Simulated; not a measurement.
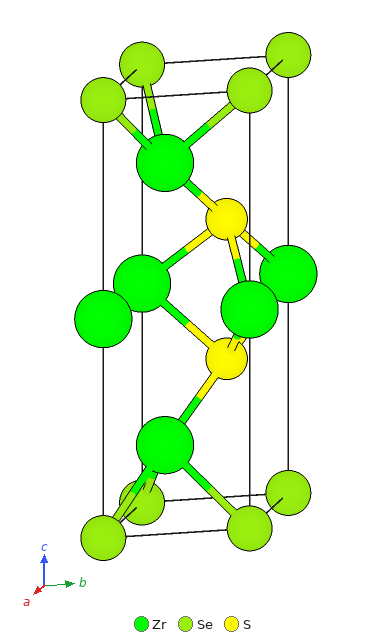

View slightly off an axis, drawn as a ball-and-stick model. The parallelepiped is the conventional unit cell. Cell: a = 3.51 Å, b = 3.51 Å, c = 10.46 Å, α = 90.00°, β = 90.00°, γ = 120.00°.

The cell started as a structure type filled with these elements by a generator (whether the compound takes this form wasn't checked). Earlier steps of the study, as a rule a relaxation of our own, may have changed the cell and positions, so they can lie some per cent off the listed ones. An electronic-structure calculation with the program was run on it.

> What is this?

Its composition is Zr3SeS2. It belongs to space group P-6m2 (No. 187) and has a primitive hexagonal lattice. Cell content 3 Zr, 1 Se, 2 S; Z = 1. The coordination shell of Se holds six Zr in a trigonal prismatic arrangement at about 2.8 Å. Around each S lie six Zr in a distorted octahedral arrangement at about 2.6 Å. Zr takes two kinds of site: 2i with three Se and three S in a distorted octahedral arrangement (about 2.8 Å to Se, 2.6 Å to S); 1b with six S in a trigonal prismatic arrangement at about 2.6 Å. Not all metal-metal contacts are counted. The bonds build a three-dimensional framework.

Calculation details: unnamed code, DFT LDA, scalar-relativistic, plane waves, PAW; 420 eV cutoff, k-points on a 12×12×4 grid, Gaussian smearing of 0.1 eV, no spin polarisation.

> Predict the gap.

A metal: bands cross the Fermi level.

> What net charge does each kind of atom have (Bader)?

Zr +1.36 e; Se -1.29 e; S -1.40 e.

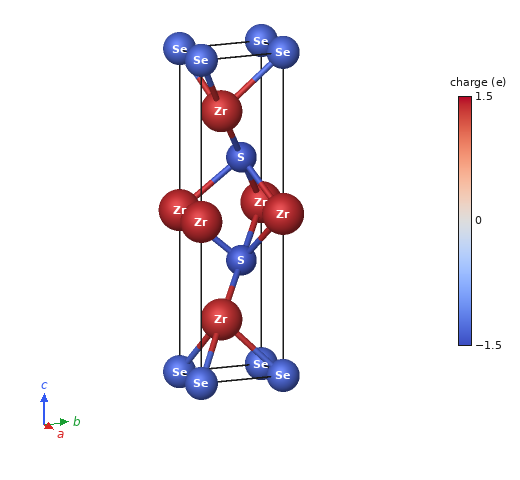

The atoms coloured by those charges. The run's cell of 6 atoms is drawn.

> Do the forces and the stress vanish for this geometry?

No. The largest force is 0.02 eV/Å. The pressure is -7.5 GPa, so the cell would contract.

Timing: the LDA single point behind this (6 atoms in its input) took 23 s on 4 threads of Intel Xeon Platinum 8488C (Sapphire Rapids), with a peak memory of 0.81 GiB. Launch command: `dft run input.yaml --threads 4 --pin off --max-ram 8192MiB --backend cpu --events-out ev --progress --plain --runs-dir out`. The host was shared, so the time is rough. The program was a development build.
